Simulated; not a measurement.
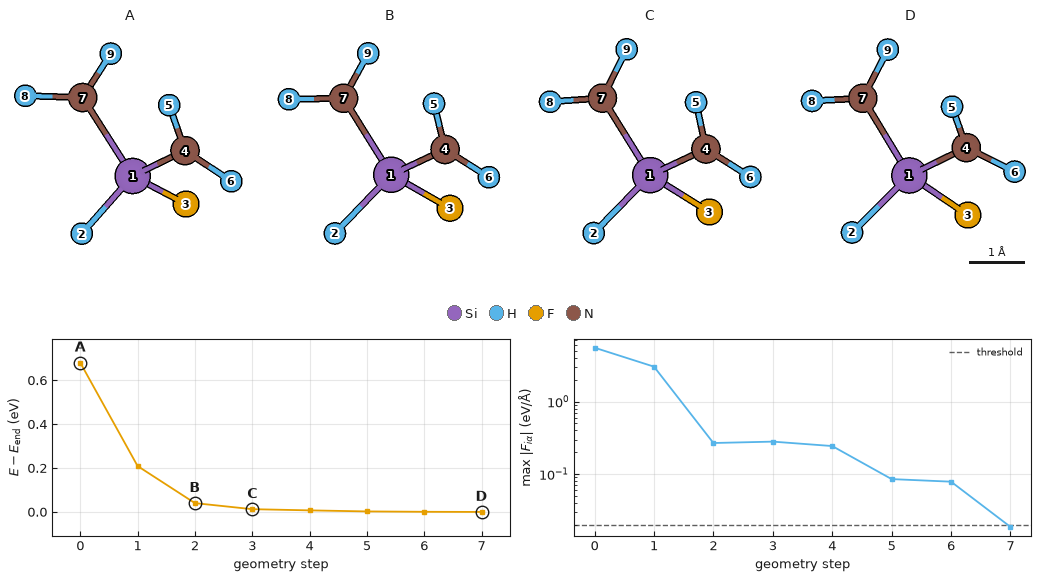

Frames of a relaxation of SiN$_{2}$H$_{5}$F, marked on the history of the run. Style: ball-and-stick. Shown from a free direction.

The run prepares the start of a later molecular dynamics calculation, from a guessed geometry.

Level of theory: RKS BLYP-D4/6-31G. Settings: no spin polarisation; force threshold 0.02 eV/Å; at most 40 steps.

### Describe the path.

Over 7 geometry steps the energy falls by 0.681 eV. The largest force component goes from 5.5 to 0.019 eV/Å. The largest move after the best rigid fit is that of H9, 0.45 Å. Largest moves by element: H 0.45 Å, F 0.22 Å, N 0.12 Å, Si 0.09 Å. Some distances before and after: Si1–F3 1.590 → 1.719 Å, Si1–N4 1.819 → 1.753 Å, Si1–H2 1.460 → 1.509 Å, N4–H5 1.060 → 1.016 Å. Among the angles between lasting bonds that change: H2–Si1–N4 109.5° → 120.5°, F3–Si1–N7 109.5° → 116.6°, F3–Si1–N4 109.5° → 103.6°. Among other motions, groups turn about Si1–N7 by about 30°. Cost: 21 s on 1 thread of Arm Neoverse V1 (shared host), peak memory 0.13 GiB. From step 0 to 2: H9 moves most (0.20 Å), energy −0.640 eV. From step 2 to 3: H9 moves most (0.20 Å), energy −0.028 eV. From step 3 to 7: H6 moves most (0.18 Å), energy −0.013 eV.

Limits of the set-up: the basis has no polarisation functions, which atoms past neon need.
